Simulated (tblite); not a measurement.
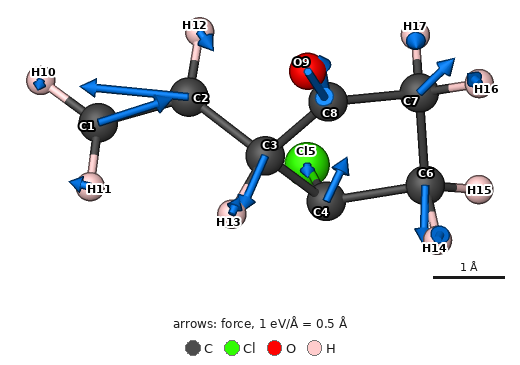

Starting geometry of C7H8ClO (multiplicity 2) with the computed forces as blue arrows. The picture is a ball-and-stick view, seen from a free direction.

These are results of GFN2-xTB geometry optimisation, gas phase in tblite 0.8.0, not measurements. 

**Is this structure relaxed? If not, where do the atoms go?**

It isn't relaxed: the largest force vector, on C2, is 3.14 eV/Å. The final displacements have little in common with the starting forces (cosine between the two patterns 0.11). Cl5 moves most after the best rigid fit: 1.75 Å. By element the largest moves are Cl 1.75 Å, H 1.45 Å, C 0.52 Å, O 0.19 Å. Some distances before and after: C2–C3 1.465 → 1.512 Å, C4–Cl5 1.742 → 1.701 Å, C1–C2 1.360 → 1.319 Å, C6–H14 1.126 → 1.093 Å. Bond angles that change, for instance: C3–C2–H12 124.2° → 114.8°, C3–C4–C6 103.9° → 112.6°, H10–C1–H11 124.2° → 116.4°. After 131 geometry steps the energy has fallen by 58.7 kJ/mol.

Timing: the GFN2-xTB geometry optimisation behind this (17 atoms in its input) took 1.1 s of wall time on one thread of Arm Neoverse V1, with a peak memory of 0.18 GiB. The host was shared, so the time is rough.
